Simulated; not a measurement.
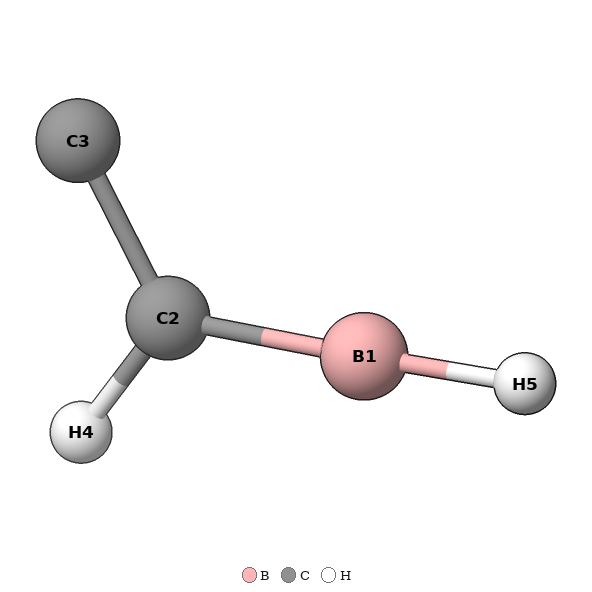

Numbered structure. Charge +1, singlet. The geometry was computed by an optimisation with PBE0-D4/def2-TZVP. No frequency run is at hand to confirm it as a minimum.

Give these bond angles: C2–B1–H5, B1–C2–C3, B1–C2–H4, C3–C2–H4.

| angle | degrees |
| --- | --- |
| C2–B1–H5 | 178.6 |
| B1–C2–C3 | 121.6 |
| B1–C2–H4 | 123.2 |
| C3–C2–H4 | 115.2 |

Timing: the PBE0-D4/def2-TZVP run behind this (5 atoms in its input) took 6 s of wall time on 2 threads of Arm Neoverse V2. The host was shared with other jobs. The program was a development build.
